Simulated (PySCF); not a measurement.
C8H11FO

```xyz
21

C     3.2744    0.2150    0.7626
C     2.1830    0.7060    0.1980
C     1.1139   -0.1430   -0.3468
C     0.1788    0.3465   -1.4031
C    -0.3734    0.1042   -0.0214
C    -1.2486   -1.1118    0.2307
C    -2.6832   -0.8793   -0.2374
C    -0.7229    1.2425    0.8330
O    -1.3668    1.2583    1.8265
F    -0.2221    2.4354    0.3696
H     3.4348   -0.8464    0.8608
H     4.0491    0.8543    1.1471
H     2.0483    1.7743    0.1107
H     1.3718   -1.1963   -0.3686
H    -0.1268   -0.3394   -2.1785
H     0.2794    1.3696   -1.7330
H    -0.8280   -1.9699   -0.2965
H    -1.2488   -1.3324    1.3001
H    -3.2765   -1.7767   -0.0819
H    -3.1378   -0.0670    0.3231
H    -2.7075   -0.6271   -1.2955
```

Geometry: GFN2-xTB.

Method: PySCF 2.14.0, PBE0/pcSseg-1, SCF density, gas phase, non-relativistic.

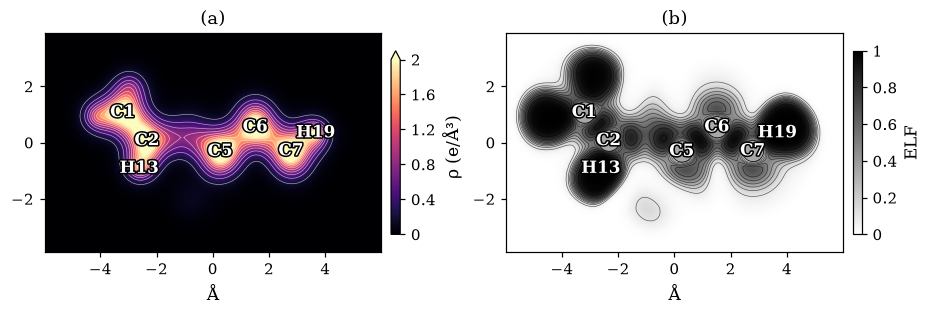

Figure 1. (a) electron density; (b) ELF on the plane of atoms C5, C6 and C7. Grey discs cover the atomic cores in the ELF map.

Question: Interpret the plot.

Answer: The section cuts through C and H sites. C–C (1.32 Å): the density is about 2.3 e/Å³ at the midpoint; the ELF peaks at about 0.90 between the atoms; a multiple bond. C–H (1.08 Å): ρ is about 2 e/Å³ halfway; the ELF climbs to about 1 towards the hydrogen, as it does in any bond to H: a covalent bond by its length. C–C (1.52 Å): ρ is about 1.7 e/Å³ halfway; the ELF peaks at about 0.95 between the atoms; a shared electron pair.

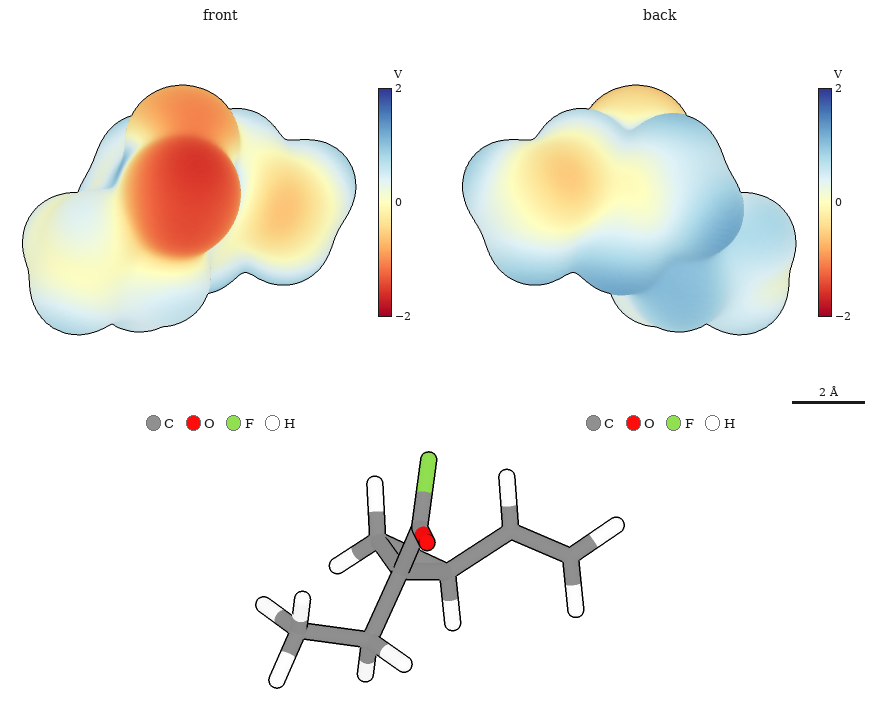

Figure 2. The electrostatic potential painted on the density surface at 0.002 e/bohr³, seen from the front and from behind; the colour scale runs from red (negative) to blue (positive). The bare structure is drawn below in the same view.

Question: Where is the surface potential most negative and most positive?

Answer: The most negative region (about −1.5 V) lies over O9, the most positive (about +1.2 V) over H14 and H15. O9 is a likely acceptor of a hydrogen bond.

The PBE0/pcSseg-1 NMR shielding run behind this (21 atoms in its input) needed 50 s of wall time on one thread of Arm Neoverse V2, with a peak memory of 1.1 GiB. The host was shared with other jobs.
